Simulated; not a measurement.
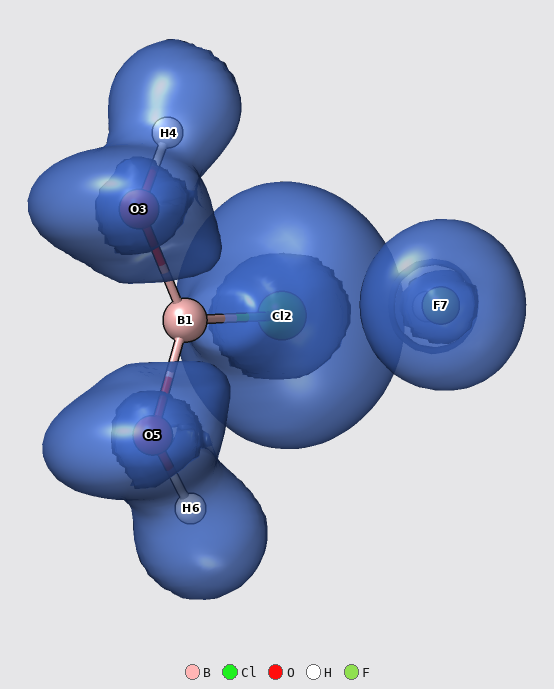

BClH2O2···HF. Isosurface of the ELF at 0.75 (blue), seen across its widest extent. Only the valence region is drawn (cores and ρ < 0.01 e/Å³ removed).

These are results of an electronic-structure code, RKS PBE-D4/def2-SVP, not measurements.

```
atom    x (Å)    y (Å)    z (Å)
   B  -0.0462  -0.4475  -0.1534
  Cl   0.0502  -0.6217   1.6726
   O   1.0875  -0.4717  -0.8900
   H   1.8929  -0.5297  -0.3489
   O  -1.2537  -0.3876  -0.7588
   H  -1.9959  -0.3867  -0.1312
   F   0.0837   2.2307   0.7337
   H   0.1005   1.5442   1.3803
```

Identify the bonds, lone pairs and shells in this picture.

The ELF exceeds this value in one region on Cl in which the atom's valence shell and bonds are merged, one joined region spread over several atoms (F, H), in which their bonds and any lone pairs are merged and two joined regions spread over several atoms (H, O), in which their bonds and any lone pairs are merged.

Values along some short contacts:
Cl2···H8 (2.19 Å): the ELF dips to about 0.15 between them (by its geometry a hydrogen bond between the two molecules, with no shared pair). B–O (1.35 Å): the ELF peaks at about 0.90 between the atoms; a short, strongly polar bond.

Time and hardware: the PBE-D4/def2-SVP relaxation behind this (8 atoms in its input) needed 11 s on 2 threads of Arm Neoverse V2, with a peak memory of 0.15 GiB. Launch command: `dft run input.yaml --threads 2 --pin off --max-ram 3072MiB --backend cpu --events-out ev --progress --plain --runs-dir out`. The host was shared, so the time is rough. The program was a development build.
